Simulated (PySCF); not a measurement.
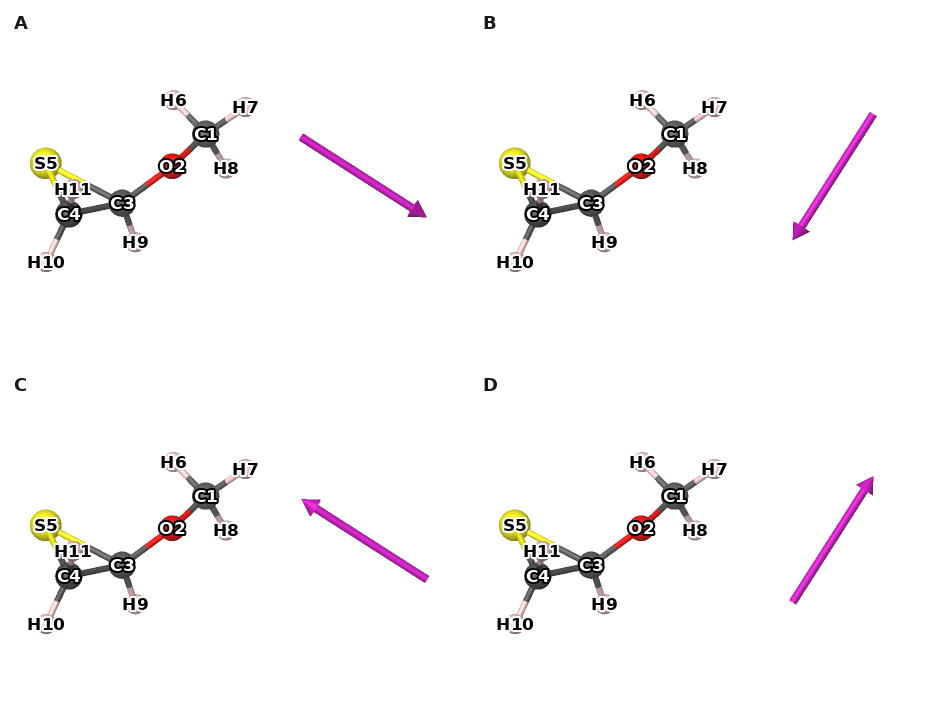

The same molecule four times, each with an arrow. Computed geometry: PBE0-D3(BJ)/def2-SVP optimisation. No frequency run is at hand to confirm it as a minimum. Properties computed with B3LYP/pcJ-1, gas phase (PySCF 2.14.0).

Which arrow points along the dipole moment, from the negative to the positive end?

Answer. A. The dipole moment is 1.68 D; it points from the side of S5 to the side of H8 (the outermost atoms at the two ends).

Cost: the B3LYP/pcJ-1 indirect spin-spin coupling run behind this (11 atoms in its input) took 17 s on one thread (processor not recorded).
